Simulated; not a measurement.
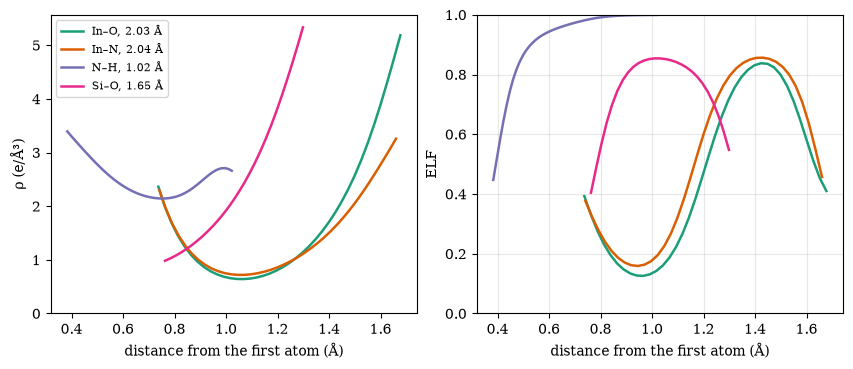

Figure. H6InNOSi (SMILES [NH2][InH][O][SiH3]). Electron density and electron localisation function along straight lines between neighbouring atoms. The curves leave out the atomic cores.

Core potentials replace the inner electrons of In.

These are results of RKS PBE/def2-mTZVP, not measurements.

```xyz
10

N    -0.3611    2.1555   -0.0372
In    1.1763    1.0273    0.6959
O     0.8729   -0.9445    0.3070
Si   -0.2611   -1.7579   -0.5712
H    -0.8713    1.7364   -0.8179
H    -0.1577    3.1319   -0.2600
H     2.5028    1.3705    1.7211
H    -1.2634   -2.4389    0.3169
H    -1.0348   -0.8469   -1.4951
H     0.3931   -2.8070   -1.4226
```

> What can be read from the curves?

In–O (2.03 Å): the density is about 0.66 e/Å³ at the midpoint; the ELF peaks at about 0.85 in the valence shell of O, 0.6 Å from its nucleus, and drops to about 0.15 between the two atoms.
In–N (2.04 Å): the density is about 0.73 e/Å³ at the midpoint; the ELF peaks at about 0.85 in the valence shell of N, 0.6 Å from its nucleus, and drops to about 0.15 between the two atoms.
N–H (1.02 Å): ρ at the midpoint is about 2.7 e/Å³; the ELF climbs to about 1 towards the hydrogen, as it does in any bond to H (an ordinary covalent bond to hydrogen).
Si–O (1.65 Å): ρ is about 1.1 e/Å³ halfway; the ELF peaks at about 0.85 between the atoms; a polar covalent bond.

Timing: the PBE/def2-mTZVP relaxation behind this (10 atoms in its input) took 36 s of wall time on 2 threads of Arm Neoverse V2, with a peak memory of 0.16 GiB. Command: `dft run input.yaml --threads 2 --pin off --max-ram 3072MiB --backend cpu --events-out ev --progress --plain --runs-dir out`. The host was shared, so the time is rough. The program was a development build.
